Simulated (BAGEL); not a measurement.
# BNH3O (SMILES N[B]O) at ROHF/6-31G(d) (density fitting with qzvpp-jkfit, spherical functions)

Aim: the vertical doublet–quartet gap of BNH3O at ROHF/6-31G* (density fitting with qzvpp-jkfit, spherical functions), from 2 runs. 

Program for the calculation: BAGEL 1.2.2.

1 further run of the same task is left out (set aside as unsound or not needed).

### 1 The system as given

BNH3O has 6 atoms, charge 0, and is taken as a doublet. As SMILES, `N[B]O`. The coordinates come from a PBE0-D4/def2-TZVP relaxation. This is one conformer, not always the lowest.

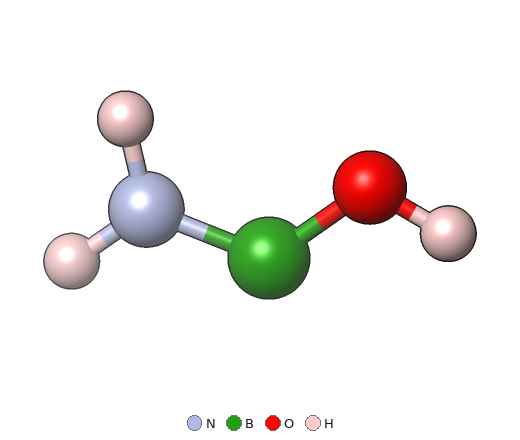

The structure, seen from a chosen angle (nitrogen light blue, boron green, oxygen red, hydrogen pink).

### 2 A single-point energy at ROHF/6-31G(d) (density fitting with qzvpp-jkfit, spherical functions)

File hf.json:

```json
{ "bagel": [

{
  "title": "molecule",
  "basis": "6-31gs.json",
  "df_basis": "qzvpp-jkfit",
  "angstrom": true,
  "geometry": [
    { "atom": "N", "xyz": [   -0.781300,    0.184600,   -0.560400 ] },
    { "atom": "B", "xyz": [    0.032600,   -0.490400,    0.341500 ] },
    { "atom": "O", "xyz": [    1.270200,   -0.047100,    0.684600 ] },
    { "atom": "H", "xyz": [   -1.694900,   -0.139800,   -0.815500 ] },
    { "atom": "H", "xyz": [   -0.498900,    1.042700,   -1.012000 ] },
    { "atom": "H", "xyz": [    1.714300,   -0.614000,    1.315700 ] }
  ]
},
{
  "title": "rohf",
  "nopen": 1
},
{
  "title": "print",
  "file": "orbitals.molden",
  "orbitals": true
}

]}
```

The basis set 6-31G* is read from a file made from the Basis Set Exchange's data (not shown).

Command:

```sh
$ BAGEL_NUM_THREADS=1 BAGEL hf.json > hf.out
```

Log:

```text
* using 1 threads per process

  ===============================================================
  ===============================================================

  *** Geometry ***

  { "atom" : "N", "xyz" : [     -1.476443,      0.348843,     -1.059003 ] },
  { "atom" : "B", "xyz" : [      0.061605,     -0.926722,      0.645341 ] },
  { "atom" : "O", "xyz" : [      2.400330,     -0.089006,      1.293707 ] },
  { "atom" : "H", "xyz" : [     -3.202897,     -0.264184,     -1.541072 ] },
  { "atom" : "H", "xyz" : [     -0.942784,      1.970417,     -1.912403 ] },
  { "atom" : "H", "xyz" : [      3.239557,     -1.160292,      2.486313 ] },

  Number of auxiliary basis functions:      283

  Since a DF basis is specified, we compute 2- and 3-index integrals:
    o Being stored without compression. Storage requirement is 0.005 GB

  Number of basis functions:       48
  Number of electrons      :       23

    * METHOD: MOLECULE                             0.05

  *** Open-shell HF ***

  === Nuclear Repulsion ===
    61.4384600547

      * DIIS with orbital gradients will be used.

  === ROHF iteration (6-31gs.json) ===
      0       -155.52611888          0.07089384           0.02
      1       -155.69292459          0.04126409           0.02
      2       -155.74031787          0.02401616           0.02
      3       -155.76346596          0.00213300           0.02
      4       -155.76410533          0.00090295           0.02
      5       -155.76424385          0.00022043           0.02
      6       -155.76426655          0.00006328           0.02
      7       -155.76427325          0.00001679           0.02
      8       -155.76427523          0.00000497           0.02
      9       -155.76427559          0.00000158           0.02
     10       -155.76427562          0.00000067           0.02
     11       -155.76427565          0.00000022           0.02
     12       -155.76427565          0.00000006           0.02
     13       -155.76427565          0.00000002           0.02
     14       -155.76427565          0.00000001           0.02
    * SCF iteration converged.

    * S^2 (ROHF) is 0.7500

    * Permanent dipole moment:
           (    0.221809,     0.126413,     0.028714) a.u.

    * METHOD: ROHF                                 0.31

    * METHOD: PRINT                                0.00

  ===============================================================
```

Run time: 0.54 s. Hardware: 1 thread of Arm Neoverse V2, shared host.

### 3 The quartet, same level

File job.json:

```json
{ "bagel": [

{
  "title": "molecule",
  "basis": "6-31gs.json",
  "df_basis": "qzvpp-jkfit",
  "angstrom": "true",
  "geometry": [
    { "atom": "N", "xyz": [      -0.781300,       0.184600,      -0.560400 ] },
    { "atom": "B", "xyz": [       0.032600,      -0.490400,       0.341500 ] },
    { "atom": "O", "xyz": [       1.270200,      -0.047100,       0.684600 ] },
    { "atom": "H", "xyz": [      -1.694900,      -0.139800,      -0.815500 ] },
    { "atom": "H", "xyz": [      -0.498900,       1.042700,      -1.012000 ] },
    { "atom": "H", "xyz": [       1.714300,      -0.614000,       1.315700 ] }
  ]
},

{ "title": "rohf", "nopen": 3 },

{ "title": "print", "file": "orbitals.molden", "orbitals": "true" }

]}
```

The basis set 6-31G* is read from a file made from the Basis Set Exchange's data (not shown).

Command:

```sh
$ BAGEL_NUM_THREADS=1 BAGEL job.json > job.out
```

Log:

```text
* using 1 threads per process

  ===============================================================
  ===============================================================

  *** Geometry ***

  { "atom" : "N", "xyz" : [     -1.476443,      0.348843,     -1.059003 ] },
  { "atom" : "B", "xyz" : [      0.061605,     -0.926722,      0.645341 ] },
  { "atom" : "O", "xyz" : [      2.400330,     -0.089006,      1.293707 ] },
  { "atom" : "H", "xyz" : [     -3.202897,     -0.264184,     -1.541072 ] },
  { "atom" : "H", "xyz" : [     -0.942784,      1.970417,     -1.912403 ] },
  { "atom" : "H", "xyz" : [      3.239557,     -1.160292,      2.486313 ] },

  Number of auxiliary basis functions:      283

  Since a DF basis is specified, we compute 2- and 3-index integrals:
    o Being stored without compression. Storage requirement is 0.005 GB

  Number of basis functions:       48
  Number of electrons      :       23

    * METHOD: MOLECULE                             0.05

  *** Open-shell HF ***

  === Nuclear Repulsion ===
    61.4384600547

      * DIIS with orbital gradients will be used.

  === ROHF iteration (6-31gs.json) ===
      0       -155.33278833          0.06072225           0.02
      1       -155.46762395          0.03435843           0.02
      2       -155.50111997          0.02196737           0.02
      3       -155.52153173          0.00239780           0.02
      4       -155.52247386          0.00094536           0.02
      5       -155.52274274          0.00038596           0.02
      6       -155.52280328          0.00011982           0.02
      7       -155.52283050          0.00003735           0.02
      8       -155.52283468          0.00001186           0.02
      9       -155.52283577          0.00000303           0.02
     10       -155.52283581          0.00000125           0.02
     11       -155.52283592          0.00000053           0.02
     12       -155.52283589          0.00000014           0.02
     13       -155.52283591          0.00000007           0.02
     14       -155.52283591          0.00000003           0.02
     15       -155.52283591          0.00000002           0.02
     16       -155.52283592          0.00000001           0.02
     17       -155.52283592          0.00000001           0.02
    * SCF iteration converged.

    * S^2 (ROHF) is 3.7500

    * Permanent dipole moment:
           (    1.256387,    -0.747574,     1.186198) a.u.

    * METHOD: ROHF                                 0.38

    * METHOD: PRINT                                0.00

  ===============================================================
```

Run time: 0.6 s. Hardware: 1 thread of Arm Neoverse V2, shared host.

### 4 What came out

Level: ROHF/6-31G* (density fitting with qzvpp-jkfit, spherical functions).

| quantity | value |
| --- | --- |
| doublet: total energy | -155.76428 Eh |
| doublet: dipole moment | 0.65 D |
| doublet: ⟨S²⟩ | 0.750 |
| quartet: total energy | -155.52284 Eh |
| quartet: dipole moment | 4.79 D |
| quartet: ⟨S²⟩ | 3.750 |
| vertical energy of the quartet above the doublet | 6.570 eV |

At this shape the quartet lies 6.57 eV (152 kcal/mol) above the doublet.
